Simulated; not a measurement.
Pu⁴⁹⁺ (Z = 94, 45 electrons); electrons: [Kr] 4d9. Theory: scalar-relativistic Kohn-Sham, PBE, spin-unpolarised, spherical densities, point nucleus (computed with the in-house radial solver).

```
Z 94
configuration [Kr] 4d9
relativity scalar-relativistic
functional pbe,pbe
spin unpolarised
nucleus point
c 137.035999084
```

Wanted: the number of electrons inside radius r (solid) and the radial density 4πr²ρ (dashed).

The count levels off at 45 electrons. Half of them lie within 0.145 bohr, 90 % within 0.369 bohr and 99 % within 0.523 bohr. The radial density has minima at 0.0167, 0.0732 and 0.215 bohr, where the count stands at 1.8, 10.9 and 29.1; these part the shells that the density resolves.

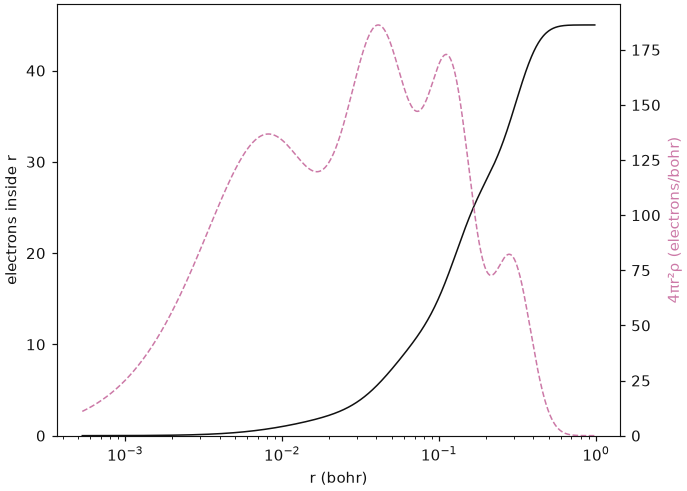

The run behind this took 0.14 s on one thread (processor not recorded).
